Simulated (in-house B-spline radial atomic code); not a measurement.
System: a free Re atom, configuration [Xe] 4f14 5d5 6s2 (high spin). The calculation used an in-house B-spline radial code at this level: scalar-relativistic (spin-free one-electron X2C) SCAN, spin-polarised, spherical fractional occupations, Fermi nucleus, basis-set limit. Radial functions and radii carry no picture-change correction.

Wanted: the number of electrons inside radius r (solid) and the radial density 4πr²ρ (dashed).

The count levels off at 75 electrons. Half of them lie within 0.394 bohr, 90 % within 1.41 bohr and 99 % within 3.68 bohr. The radial density has minima at 0.023, 0.10 and 0.29 bohr, where the count stands at 2.0, 11.1 and 30.0; these part the shells that the density resolves.

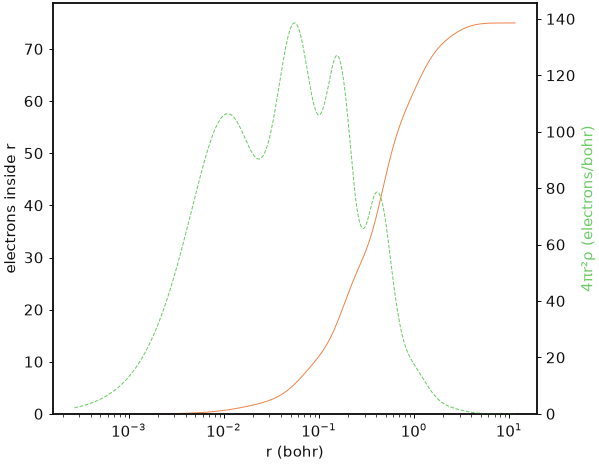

The run behind this took 1.2 s (wall time) on one thread (processor not recorded).
